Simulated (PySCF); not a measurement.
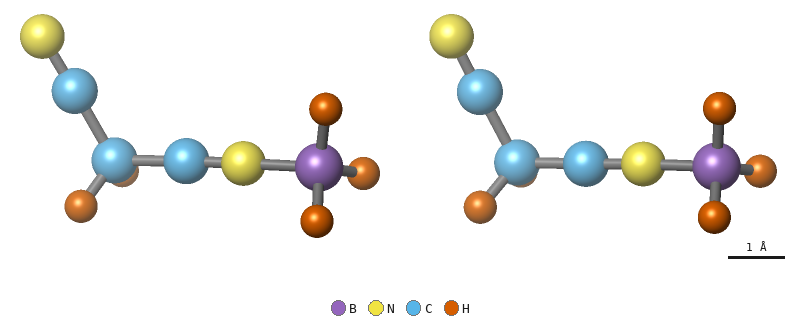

Two geometries of C$_{3}$H$_{5}$BN$_{2}$, drawn at one scale. One is the start of a relaxation, the other its converged end. Style: ball-and-stick. Shown at a tilt.

All numbers below come from PBE0-D3(BJ)/def2-SVP geometry optimisation, gas phase in PySCF 2.14.0, density-fitted response routines. 

Which one is relaxed?

Answer. The left one is the relaxed one. The start comes from GFN2-xTB. Its atoms were then displaced at random by about 0.01 Å. The energy falls by 0.203 eV in 6 geometry steps. The largest move after the best rigid fit is that of an N atom, 0.19 Å. Largest moves by element: N 0.19 Å, H 0.12 Å, C 0.10 Å, B 0.05 Å. Among the contacts that change: C–C 1.389 → 1.457 Å, B–N 1.480 → 1.525 Å, B–H 1.180 → 1.223 Å, C–H 1.124 → 1.104 Å. Among the angles between lasting bonds that change: C–C–H 112.2° → 108.9°, C–C–H 111.4° → 108.9°, N–B–H 103.3° → 105.6°.

Timing: the PBE0-D3(BJ)/def2-SVP geometry optimisation behind this (11 atoms in its input) took 47 s on one thread of Arm Neoverse N1, with a peak memory of 0.44 GiB. The host was shared, so the time is rough.
